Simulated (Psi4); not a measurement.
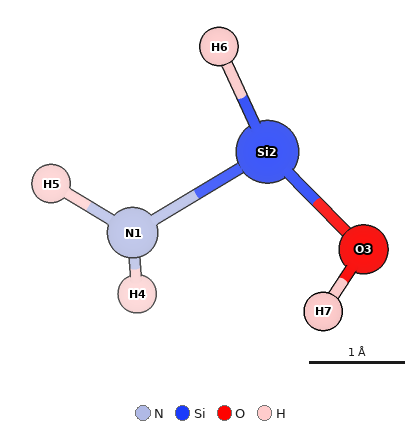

*The input geometry (ball-and-stick view, seen at a tilt; atoms are numbered from 1 in the order of the input).*

Bond lengths as drawn: H–N 0.86 to 1.01 Å, H–O 0.96 Å, H–Si 1.50 Å, N–Si 1.72 Å and O–Si 1.65 Å.

# Single-point calculation of SiNH$_{4}$O (part 1 of 2)

- system: SiNH$_{4}$O, multiplicity 2, SMILES N[SiH]O
- method: M06-2X/def2-SVP, UKS (Psi4 1.11)

Input file (job.py):
```python
import psi4
from rdkit import Chem

psi4.set_memory('1600 MB')
psi4.set_num_threads(1)
psi4.set_output_file('h4nosi.out', False)

rd = Chem.SDMolSupplier('h4nosi.sdf', removeHs=False, sanitize=False)[0]
xyz = rd.GetConformer().GetPositions()
atoms = '\n'.join(f'{a.GetSymbol()} {x:.4f} {y:.4f} {z:.4f}' for a, (x, y, z) in zip(rd.GetAtoms(), xyz))
geom = psi4.geometry('0 2\n' + atoms + '\nsymmetry c1')

psi4.set_options({
    'basis': 'def2-SVP',
    'reference': 'uks',
})

psi4.set_options({'reference': 'uhf', 'stability_analysis': 'follow', 'max_attempts': 5})
psi4.energy('scf')
psi4.set_options({'reference': 'uks', 'stability_analysis': 'none', 'guess': 'read', 'guess_mix': False})

energy_value, wavefunction = psi4.energy('M06-2X', molecule=geom, return_wfn=True)
print('E =', round(energy_value, 9))
for k, v in sorted(psi4.core.scalar_variables().items()):
    print(f'{k:45s} {v:18.10f}')
```

File h4nosi.sdf:
```

     RDKit          3D

  7  6  0  0  0  0  0  0  0  0999 V2000
   -0.6441    0.6412   -0.6831 N   0  0  0  0  0  0  0  0  0  0  0  0
    0.3439    0.2519    0.6734 Si  0  0  0  0  0  3  0  0  0  0  0  0
    1.6737   -0.5795    0.1624 O   0  0  0  0  0  0  0  0  0  0  0  0
   -0.3559    1.1681   -1.2948 H   0  0  0  0  0  0  0  0  0  0  0  0
   -1.6350    0.7661   -0.5408 H   0  0  0  0  0  0  0  0  0  0  0  0
   -0.5483   -0.5690    1.5568 H   0  0  0  0  0  0  0  0  0  0  0  0
    1.5317   -1.1895   -0.5669 H   0  0  0  0  0  0  0  0  0  0  0  0
  2  1  1  0
  3  2  1  0
  4  1  1  0
  5  1  1  0
  6  2  1  0
  7  3  1  0
M  RAD  1   2   2
M  END
$$$$
```

Machine: 1 thread of Intel Xeon @ 2.90GHz (Ice Lake), 64 GiB of memory available, shared host.

Launch command:
```bash
python job.py
```

Log:
```
Psi4 1.11 release

   => Loading Basis Set <=

    Name: DEF2-SVP
    Role: ORBITAL
    Keyword: BASIS

         ---------------------------------------------------------
                                   SCF
                              UHF Reference
                        1 Threads,   1525 MiB Core
         ---------------------------------------------------------

  ==> Geometry <==

    Molecular point group: c1
    Full point group: C1

    Geometry (in Angstrom), charge = 0, multiplicity = 2:

       Center              X                  Y                   Z               Mass
    ------------   -----------------  -----------------  -----------------  -----------------
         N           -1.069173354753     0.529369586715    -0.860814748906    14.003074004430
         SI          -0.081173354753     0.140069586715     0.495685251094    27.976926534650
         O            1.248626645247    -0.691330413285    -0.015314748906    15.994914619570
         H           -0.780973354753     1.056269586715    -1.472514748906     1.007825032230
         H           -2.060073354753     0.654269586715    -0.718514748906     1.007825032230
         H           -0.973373354753    -0.680830413285     1.379085251094     1.007825032230
         H            1.106626645247    -1.301330413285    -0.744614748906     1.007825032230

  Running in c1 symmetry.

  Rotational constants: A =      0.82251  B =      0.24709  C =      0.20005 [cm^-1]
  Rotational constants: A =  24658.13013  B =   7407.68799  C =   5997.45972 [MHz]
  Nuclear repulsion =  111.907996483067649

  Charge       = 0
  Multiplicity = 2
  Electrons    = 33
  Nalpha       = 17
  Nbeta        = 16

  ==> Algorithm <==

  SCF Algorithm Type is DF.
  DIIS enabled.
  MOM disabled.
  Fractional occupation disabled.
  Guess Type is SAD.
  Energy threshold   = 1.00e-06
  Density threshold  = 1.00e-06
  Integral threshold = 1.00e-12

  ==> Primary Basis <==

  Basis Set: DEF2-SVP
    Blend: DEF2-SVP
    Number of shells: 32
    Number of basis functions: 66
    Number of Cartesian functions: 69
    Spherical Harmonics?: true
    Max angular momentum: 2

   => Loading Basis Set <=

    Name: (DEF2-SVP AUX)
    Role: JKFIT
    Keyword: DF_BASIS_SCF

  ==> Integral Setup <==

  DFHelper Memory: AOs need 0.013 GiB; user supplied 1.118 GiB.
  SCF_SUBTYPE=INCORE selected. In-core MEM_DF algorithm will be used.
  Using in-core AOs.

  ==> MemDFJK: Density-Fitted J/K Matrices <==

    J tasked:                   Yes
    K tasked:                   Yes
    wK tasked:                   No
    Memory [MiB]:              1144
    Algorithm:                 Core
    Schwarz Cutoff:           1E-12
    Mask sparsity (%):       0.2755
    Fitting Condition:        1E-10

   => Auxiliary Basis Set <=

  Basis Set: (DEF2-SVP AUX)
    Blend: DEF2-UNIVERSAL-JKFIT
    Number of shells: 112
    Number of basis functions: 354
    Number of Cartesian functions: 421
    Spherical Harmonics?: true
    Max angular momentum: 4

  Minimum eigenvalue in the overlap matrix is 1.7051438435E-02.
  Reciprocal condition number of the overlap matrix is 3.5239928710E-03.
    Using symmetric orthogonalization.

  ==> Pre-Iterations <==

  SCF Guess: Superposition of Atomic Densities via on-the-fly atomic UHF (no occupation information).

   -------------------------
    Irrep   Nso     Nmo
   -------------------------
     A         66      66
   -------------------------
    Total      66      66
   -------------------------

  ==> Iterations <==

                           Total Energy        Delta E     RMS |[F,P]|

   @DF-UHF iter SAD:  -419.64204501079746   -4.19642e+02   0.00000e+00
   @DF-UHF iter   1:  -420.23072827089555   -5.88683e-01   8.48278e-03 DIIS/ADIIS
   @DF-UHF iter   2:  -420.33586502498747   -1.05137e-01   4.76112e-03 DIIS/ADIIS
   @DF-UHF iter   3:  -420.37425052683932   -3.83855e-02   6.27263e-04 DIIS/ADIIS
   @DF-UHF iter   4:  -420.37570267600086   -1.45215e-03   1.86954e-04 DIIS/ADIIS
   @DF-UHF iter   5:  -420.37581630006230   -1.13624e-04   6.43439e-05 DIIS
   @DF-UHF iter   6:  -420.37583726786829   -2.09678e-05   2.29759e-05 DIIS
   @DF-UHF iter   7:  -420.37584197944733   -4.71158e-06   8.66366e-06 DIIS
   @DF-UHF iter   8:  -420.37584273267709   -7.53230e-07   2.71518e-06 DIIS
   @DF-UHF iter   9:  -420.37584280175736   -6.90803e-08   1.11058e-06 DIIS
   @DF-UHF iter  10:  -420.37584281365901   -1.19016e-08   4.37105e-07 DIIS
  Energy and wave function converged.

    Wavefunction stable under totally symmetric rotations.
    Lowest totally symmetric eigenvalue: 0.206709
    Lowest UHF->UHF stability eigenvalues:
       A 0.206709

    Stability analysis over.

  ==> Post-Iterations <==

   @Spin Contamination Metric:   3.550072447E-03
   @S^2 Expected:                7.500000000E-01
   @S^2 Observed:                7.535500724E-01
   @S   Expected:                5.000000000E-01
   @S   Observed:                5.000000000E-01

    Orbital Energies [Eh]
    ---------------------

    Alpha Occupied:

       1A    -68.782828     2A    -20.543063     3A    -15.528030
       4A     -6.149290     5A     -4.264245     6A     -4.257285
       7A     -4.256178     8A     -1.315860     9A     -1.162617
      10A     -0.750212    11A     -0.700783    12A     -0.653317
      13A     -0.556117    14A     -0.539555    15A     -0.490332
      16A     -0.453641    17A     -0.309541

    Alpha Virtual:

      18A      0.168937    19A      0.177158    20A      0.232062
      21A      0.251482    22A      0.261641    23A      0.307867
      24A      0.338592    25A      0.518156    26A      0.575042
      27A      0.630944    28A      0.643440    29A      0.700269
      30A      0.703569    31A      0.815481    32A      0.867020
      33A      0.892561    34A      0.988951    35A      1.053965
      36A      1.086605    37A      1.097226    38A      1.158009
      39A      1.174456    40A      1.257422    41A      1.328559
      42A      1.367615    43A      1.416902    44A      1.522520
      45A      1.584433    46A      1.724248    47A      1.820484
      48A      1.881657    49A      1.905892    50A      1.952824
      51A      2.090285    52A      2.196567    53A      2.396043
      54A      2.465443    55A      2.573032    56A      2.735664
      57A      2.947941    58A      3.069452    59A      3.101281
      60A      3.211264    61A      3.282988    62A      3.346932
      63A      3.531375    64A      3.586025    65A      3.948024
      66A      4.102726

    Beta Occupied:

       1A    -68.777200     2A    -20.540670     3A    -15.523687
       4A     -6.140275     5A     -4.253820     6A     -4.252986
       7A     -4.245080     8A     -1.309347     9A     -1.150687
      10A     -0.727390    11A     -0.694623    12A     -0.643983
      13A     -0.545196    14A     -0.528026    15A     -0.469364
      16A     -0.419882

    Beta Virtual:

      17A      0.083938    18A      0.181577    19A      0.195090
      20A      0.255516    21A      0.261684    22A      0.277948
      23A      0.318087    24A      0.367419    25A      0.565280
      26A      0.595325    27A      0.648504    28A      0.663347
      29A      0.720886    30A      0.739695    31A      0.861304
      32A      0.883013    33A      0.904149    34A      0.998088
      35A      1.066609    36A      1.094729    37A      1.101896
      38A      1.165943    39A      1.179343    40A      1.266768
      41A      1.333198    42A      1.370827    43A      1.425558
      44A      1.527383    45A      1.589294    46A      1.727549
      47A      1.829333    48A      1.891187    49A      1.913829
      50A      1.957295    51A      2.091067    52A      2.198313
      53A      2.405834    54A      2.471534    55A      2.575754
      56A      2.741255    57A      2.956910    58A      3.074573
      59A      3.106586    60A      3.215093    61A      3.285368
      62A      3.349722    63A      3.535244    64A      3.588952
      65A      3.950315    66A      4.105124

    Final Occupation by Irrep:
              A
    DOCC [    16 ]
    SOCC [     1 ]
    NA   [    17 ]
    NB   [    16 ]

  @DF-UHF Final Energy:  -420.37584281365901

   => Energetics <=

    Nuclear Repulsion Energy =            111.9079964830676488
    One-Electron Energy =                -803.6326154025873620
    Two-Electron Energy =                 271.3487761058606793
    Total Energy =                       -420.3758428136590055

  UHF NO Occupations:
  HONO-2 :   15  A 1.9996189
  HONO-1 :   16  A 1.9987862
  HONO-0 :   17  A 1.0000000
  LUNO+0 :   18  A 0.0012138
  LUNO+1 :   19  A 0.0003811
  LUNO+2 :   20  A 0.0000823
  LUNO+3 :   21  A 0.0000322

Computation Completed

Properties will be evaluated at   0.000000,   0.000000,   0.000000 [a0]

Properties computed using the SCF density matrix

 Multipole Moments:

 ------------------------------------------------------------------------------------
     Multipole            Electronic (a.u.)      Nuclear  (a.u.)        Total (a.u.)
 ------------------------------------------------------------------------------------

 L = 1.  Multiply by 2.5417464519 to convert [e a0] to [Debye]
 Dipole X            :          1.9185118           -2.5311383           -0.6126265
 Dipole Y            :          0.4901364           -0.2564427            0.2336937
 Dipole Z            :          0.8742203           -1.4459933           -0.5717730
 Magnitude           :                                                    0.8699703

 ------------------------------------------------------------------------------------

	total time  =          2 seconds =       0.03 minutes

   => Loading Basis Set <=

    Name: DEF2-SVP
    Role: ORBITAL
    Keyword: BASIS

         ---------------------------------------------------------
                                   SCF
                              UKS Reference
                        1 Threads,   1525 MiB Core
         ---------------------------------------------------------

  ==> Geometry <==

    Molecular point group: c1
    Full point group: C1

    Geometry (in Angstrom), charge = 0, multiplicity = 2:
```
